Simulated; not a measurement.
# Run report: RbBr, single-point calculation

- system: RbBr (Pm-3m, 2 atoms in the cell)
- method: DFT, LDA, plane waves, PAW, no spin polarisation

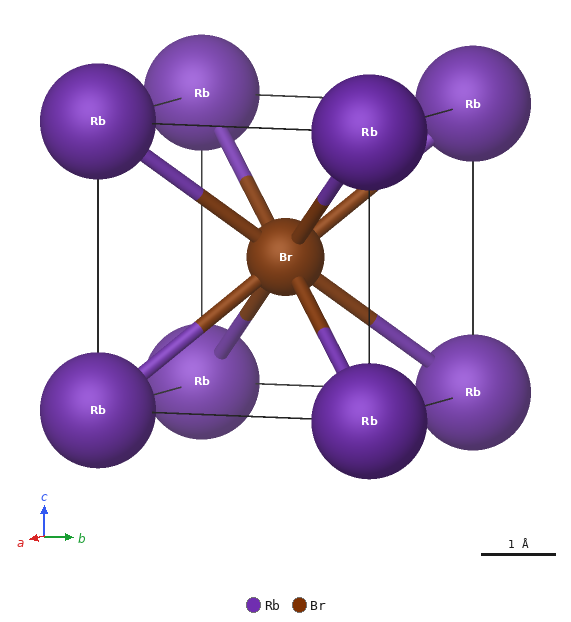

The structure (ball-and-stick view of the cell of the calculation, seen slightly off an axis). An atom can appear more than once, as a periodic image. Near neighbours in the periodic cell (some may lie outside the picture): Rb has 8 Br at 3.43 Å; Br has 8 Rb at 3.43 Å.

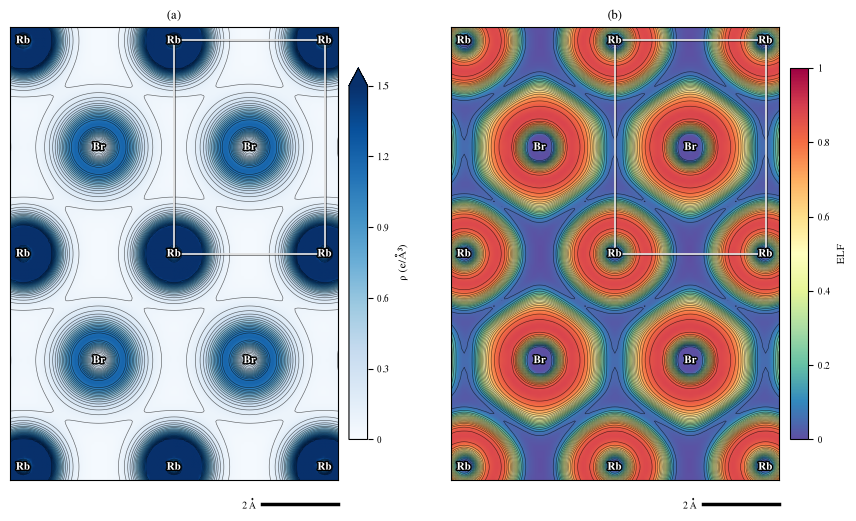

(a) valence charge density (pseudo); (b) electron localisation function on the (110) plane of the conventional cell. Rb–Br (3.43 Å): ρ is about 0.08 e/Å³ halfway; the ELF is about 0.10 at the midpoint (a closed-shell, largely ionic contact). Away from the nuclei the density in this plane falls to 0.02 e/Å³ at its lowest. The strong features right at Rb lie inside the PAW spheres (semicore, d or f shells) and say nothing about bonding. In a PAW calculation such maps are meaningful between the atoms, not at the nuclei.

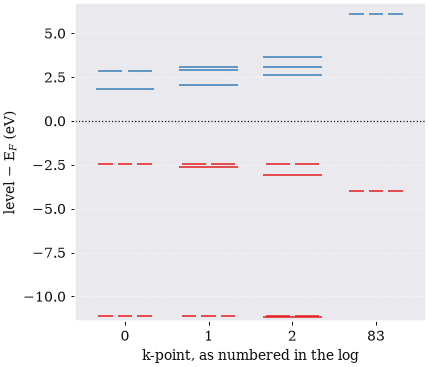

Kohn–Sham levels near the Fermi level (dotted) at the few k-points that the log prints; levels within 0.02 eV of each other stand side by side. Among these points the highest filled and lowest empty levels are 4.27 eV apart; the gap on the full mesh, 4.12 eV, has an edge at a point that isn't printed.

These pictures come from the run below.

## Input
```yaml
crystal:
  lattice:
    - [3.9649338675, 0.0, 0.0]
    - [0.0, 3.9649338675, 0.0]
    - [0.0, 0.0, 3.9649338675]
  atoms:
    - { symbol: Rb, position: [0.0, 0.0, 0.0] }
    - { symbol: Br, position: [0.5, 0.5, 0.5] }
kpoints:
  mp_grid: { grid: [12, 12, 12] }
  band_path:
    path:
      - [0.0, 0.0, 0.0]
      - [0.0, 0.5, 0.0]
      - [0.5, 0.5, 0.0]
      - [0.0, 0.0, 0.0]
      - [0.5, 0.5, 0.5]
      - [0.0, 0.5, 0.0]
      - [0.5, 0.5, 0.5]
      - [0.5, 0.5, 0.0]
    npoints: 8
scf:
  occupations: { method: fermi_dirac, width: 0.1 }
  convergence: { dr2_threshold: 1.0e-09 }
hamiltonian:
  xc: lda
  pseudopotentials: { kind: paw }
output:
  forces: true
  stress: true
  eigenvalues: true
  populations: true
  write_density: true
  write_potential: true
  elf: true
  volumetric_format: npy
accuracy: high
```

Launched with:
```bash
dft run input.yaml --threads 1 --pin off --max-ram 2048MiB --backend cpu --events-out ev --progress --plain --runs-dir out
```

## The program's output
```
Warning: output.stress: scf.convergence.dr2_threshold = 1e-9 eV is looser than the 2e-10 eV advised for a printed stress (1e-10 eV for each atom of the cell: 2). What an SCF threshold leaves in a stress goes as its square root, and in the free energy as the threshold itself, and one threshold admits the most on a small cell: of the crystals measured, under no hybrid functional and no lock of the moments, on runs that ended without the residual-converged pass, on stresses that held no estimate of that error, the worst erred by over 100 MPa in a component at 1e-7 eV an atom and by under 5 at 1e-10. Set scf.convergence.dr2_threshold to 2e-10 eV or tighter. The threshold is an SCF's pass mark: one that does not reach it within its budget of iterations ends unconverged, or closes short of it on a stop that the run arms, and scf.convergence.dr2_threshold's page says what that costs each kind of run
Engine: dft, aarch64-unknown-linux-gnu
Pseudopotentials: kind: paw
Pseudopotential: Rb, paw, valence charge 9, recommended cutoff 420 eV (normal), Rb.paw
Pseudopotential: Br, paw, valence charge 7, recommended cutoff 420 eV (normal), Br.paw
Functional definition: SPW92
  exchange = slater_x
  correlation = pw_c
Crystal: 2 atoms, lattice volume = 62.332 Å³
Basis set: ecut = 420 eV, 1213 PW (Γ)
Bands: 12, of which v1, the nominal top of the filled ones, is band 8 counted from 1 (7 counted from 0)
Symmetry: 48 space group operations
Space group: Pm-3m (ITA 221), of the structure as read, at distance tolerance 4.0e-5 Å
k-points: 84 of 1728
Non-local potential: Rb, projectors of the file, l = 0: 3, l = 1: 2, l = 2: 2
Non-local potential: Br, projectors of the file, l = 0: 2, l = 1: 2, l = 2: 2
PAW form: soft (Blöchl's): semilocal exchange-correlation on the pseudo side does not see the compensation charge
PAW frozen core: Rb, regenerated for the run's functional, and the local potential with it (the file was generated under x = pbe(κ = 0.804, μ = 0.2195149727645171), c = pbe(β = 0.06672455060314922))
PAW frozen core: Br, regenerated for the run's functional, and the local potential with it (the file was generated under x = pbe(κ = 0.804, μ = 0.2195149727645171), c = pbe(β = 0.06672455060314922))
PAW one-centre angular grid: Rb, 110 points (default); XC on 64 Gauss nodes
PAW one-centre angular grid: Br, 110 points (default); XC on 64 Gauss nodes
Initial density: superposition of atomic densities (neutral atoms: chi_scale 0, normalization atom), corrected by the library's trained network
Initial wavefunctions: pseudopotential atomic-orbital guess
Functional: x = slater, c = lda
SCF iter   1: F=—  HF=-5868.129016 eV  |F-HF|=—  |Δ(HF+E_count)|=         —  Δρ=4.58e-3  dr2=8.63e-3  ethr=1.77e-3  ⟨swp⟩=8.2  Hψ=7100  notcnv=0
preconditioner: auto → none  [insulator: Δε(μ)=4.074 eV  Ē_g=13.420 eV  σ=0.100 eV  W_gap=1.00  n_scr=6 (ndim 8)  ℏωp=17.6 eV  f_vac=0.000  D(μ)=0.00/eV (n_scr^D=0)  ε∞_Penn≈2.7]
SCF iter   2: F=—  HF=-5868.127627 eV  |F-HF|=—  |Δ(HF+E_count)|=   1.39e-3  Δρ=2.24e-3  dr2=1.55e-3  ethr=5.40e-5  ⟨swp⟩=2.0  Hψ=1879  notcnv=0
SCF iter   3: F=—  HF=-5868.127451 eV  |F-HF|=—  |Δ(HF+E_count)|=   1.76e-4  Δρ=3.96e-4  dr2=1.31e-4  ethr=9.67e-6  ⟨swp⟩=1.9  Hψ=1366  notcnv=0
SCF iter   4: F=—  HF=-5868.127418 eV  |F-HF|=—  |Δ(HF+E_count)|=   3.26e-5  Δρ=3.68e-5  dr2=2.99e-7  ethr=8.21e-7  ⟨swp⟩=2.1  Hψ=1313  notcnv=0
SCF iter   5: F=—  HF=-5868.127417 eV  |F-HF|=—  |Δ(HF+E_count)|=   7.91e-7  Δρ=6.97e-6  dr2=3.57e-8  ethr=1.87e-9  ⟨swp⟩=2.6  Hψ=1850  notcnv=0
SCF iter   6: F=—  HF=-5868.127417 eV  |F-HF|=—  |Δ(HF+E_count)|=   1.03e-8  Δρ=1.92e-6  dr2=1.51e-9  ethr=2.23e-10  ⟨swp⟩=2.3  Hψ=1603  notcnv=0
SCF iter   7: F=-5868.127417 eV  HF=-5868.127417 eV  |F-HF|=9.09e-13  |Δ(HF+E_count)|=  3.26e-10  Δρ=2.44e-7  dr2=1.02e-11  ethr=6.25e-12  ⟨swp⟩=8.9  Hψ=6474  notcnv=0
SCF 1 converged in 7 iterations: F = -5868.127417 eV  dr2 = 1.02e-11
  greatest PAW one-centre occupation: 0.973 electrons in one spin orbital (limit 2), on the Rb atom at site 0 (counted from 0), in its partial waves of l = 0
NSCF: frozen V_eff on 57 k-points
SCF converged after 7 iterations
Free energy (F): -5868.127417 eV
Harris-Foulkes:  -5868.127417 eV  (|F-HF|=9.09e-13)
Internal energy: -5868.127417 eV  (E = F + TS)
E sigma→0 (E₀):  -5868.127417 eV
Fermi energy:    5.776473 eV
--- Per-component energies (eV) ---
  E_band       = -78.673798
  E_kinetic    = 328.702345
  E_local      = -672.945467  (includes V_loc(G=0)·N_el)
  E_nonlocal   = 249.215056
  E_hartree    = 155.779291
  E_xc         = -391.837199
  E_vxc        = -243.227011  (∫ρ·V_xc dr)
  E_paw        = -4684.253162  (= ΣΔE_a)
  E_vpaw       = -51.977280  (= ΣTr[D̂ρ^β])
  E_aug_tail   = -0.000002  (compensation charges beyond the density's cutoff)
  E_ewald      = -853.266050
  E_core_change = 0.477770  (= ΣΔE_core)
  E_smearing   = -0.000000  (= −TS)
  E_closure    = -0.000000  (closes the sum)
  Σ components = -5868.127417   (vs F -5868.127417, Δ=0.00e0)
--- Forces (eV/Å), atoms counted from 1 ---
  atom   1  Rb    -0.00000000    -0.00000000    -0.00000000
  atom   2  Br     0.00000000    -0.00000000    -0.00000000
  max |Σ_I F_I| component: 7.53e-30 eV/Å
--- Stress (GPa, compression-positive) ---
        0.039785      -0.000000       0.000000
        0.000000       0.039785       0.000000
        0.000000       0.000000       0.039785
  P = ⅓ Tr σ = 0.0398 GPa (0.398 kbar)
--- Band table (eV; the first three rows and the last of 84) ---
  k-point 0: bands = ["-21.3871", "-9.4062", "-5.3399", "-5.3399", "-5.3399", "3.3476", "3.3476", "3.3476", "7.6220", "8.6484", "8.6484", "13.6465"]
  k-point 1: bands = ["-21.3846", "-9.4070", "-5.3537", "-5.3347", "-5.3347", "3.1533", "3.3380", "3.3380", "7.8415", "8.7064", "8.8460", "13.5967"]
  k-point 2: bands = ["-21.3780", "-9.4098", "-5.3889", "-5.3203", "-5.3203", "2.6985", "3.3115", "3.3115", "8.3779", "8.8784", "9.4034", "13.4929"]
  k-point 83: bands = ["-21.2876", "-8.9940", "-5.6691", "-5.6691", "-5.6691", "1.7939", "1.7939", "1.7939", "11.9005", "11.9005", "11.9005", "13.2993"]
--- Löwdin populations: 2 sites ---
  site symbol       q [e]
     0     Rb      8.2953
     1     Br      7.6265
  spilling = 0.004884 (of n_electrons = 16.000000)
```

## File rho_z.tsv
```
# z_ang	rho[e/angstrom^3]
# format = dft-planar-average/11
# lattice	3.964933868	0.000000000	0.000000000
# lattice	0.000000000	3.964933868	0.000000000
# lattice	0.000000000	0.000000000	3.964933868
# sites	2
# site	37	0.000000000	0.000000000	0.000000000
# site	35	1.982466934	1.982466934	1.982466934
0.000000	3.666977e-1
0.123904	3.644993e-1
0.247808	3.546020e-1
0.371713	3.310008e-1
0.495617	2.924689e-1
0.619521	2.459090e-1
0.743425	2.029259e-1
0.867329	1.737609e-1
0.991233	1.636662e-1
1.115138	1.725961e-1
1.239042	1.959278e-1
1.362946	2.252385e-1
1.486850	2.508808e-1
1.610754	2.666847e-1
1.734659	2.728665e-1
1.858563	2.738457e-1
1.982467	2.736961e-1
2.106371	2.738457e-1
2.230275	2.728665e-1
2.354179	2.666847e-1
2.478084	2.508808e-1
2.601988	2.252385e-1
2.725892	1.959278e-1
2.849796	1.725961e-1
2.973700	1.636662e-1
3.097605	1.737609e-1
3.221509	2.029259e-1
3.345413	2.459090e-1
3.469317	2.924689e-1
3.593221	3.310008e-1
3.717126	3.546020e-1
3.841030	3.644993e-1
```

## File v_z.tsv
```
# z_ang	v_es[eV]	v_tot[eV]
# format = dft-planar-average/11
# xc	lda
# density_cutoff_ev	1680
# datasets	Rb=:simpson_from_first_knot:soft:shift=-1844931	Br=:simpson_from_first_knot:soft:shift=-1172061
# lattice	3.964933868	0.000000000	0.000000000
# lattice	0.000000000	3.964933868	0.000000000
# lattice	0.000000000	0.000000000	3.964933868
# sites	2
# site	37	0.000000000	0.000000000	0.000000000
# site	35	1.982466934	1.982466934	1.982466934
0.000000	-5.888600e0	-1.526076e1
0.123904	-5.349414e0	-1.469542e1
0.247808	-3.835428e0	-1.309973e1
0.371713	-1.647096e0	-1.077467e1
0.495617	7.781052e-1	-8.175176e0
0.619521	2.981258e0	-5.791627e0
0.743425	4.637113e0	-3.982194e0
0.867329	5.652792e0	-2.866326e0
0.991233	6.146958e0	-2.345109e0
1.115138	6.116858e0	-2.430530e0
1.239042	5.402487e0	-3.279744e0
1.362946	4.075187e0	-4.822906e0
1.486850	2.493063e0	-6.714534e0
1.610754	1.028547e0	-8.569741e0
1.734659	-9.523889e-2	-1.009415e1
1.858563	-7.868913e-1	-1.108860e1
1.982467	-1.019780e0	-1.143435e1
2.106371	-7.868913e-1	-1.108860e1
2.230275	-9.523889e-2	-1.009415e1
2.354179	1.028547e0	-8.569741e0
2.478084	2.493063e0	-6.714534e0
2.601988	4.075187e0	-4.822906e0
2.725892	5.402487e0	-3.279744e0
2.849796	6.116858e0	-2.430530e0
2.973700	6.146958e0	-2.345109e0
3.097605	5.652792e0	-2.866326e0
3.221509	4.637113e0	-3.982194e0
3.345413	2.981258e0	-5.791627e0
3.469317	7.781052e-1	-8.175176e0
3.593221	-1.647096e0	-1.077467e1
3.717126	-3.835428e0	-1.309973e1
3.841030	-5.349414e0	-1.469542e1
```

## Results in brief

```json
{"quantity": "outcome", "value": "converged"}
{"quantity": "space group (tolerance 0.01 Å)", "value": "Pm-3m (221)"}
{"quantity": "electrons treated", "value": "16"}
{"quantity": "free energy", "value": "−5868.1274 eV"}
{"quantity": "Fermi energy", "value": "5.776 eV"}
{"quantity": "gap on the k-point mesh", "value": "4.12 eV"}
{"quantity": "pressure", "value": "0.04 GPa"}
{"quantity": "largest force (length of the vector)", "value": "under 0.001 eV/Å"}
{"quantity": "hardware", "value": "1 thread of Arm Neoverse V1, 112 GiB of memory available, shared host"}
{"quantity": "wall time", "value": "6.7 s"}
{"quantity": "peak memory", "value": "0.33 GiB"}
```

## Remarks

Settings chosen away from the usual ones: scf.convergence.dr2_threshold = 1e-09, accuracy = "high". The program warns: the SCF threshold is looser than advised for the printed stress.
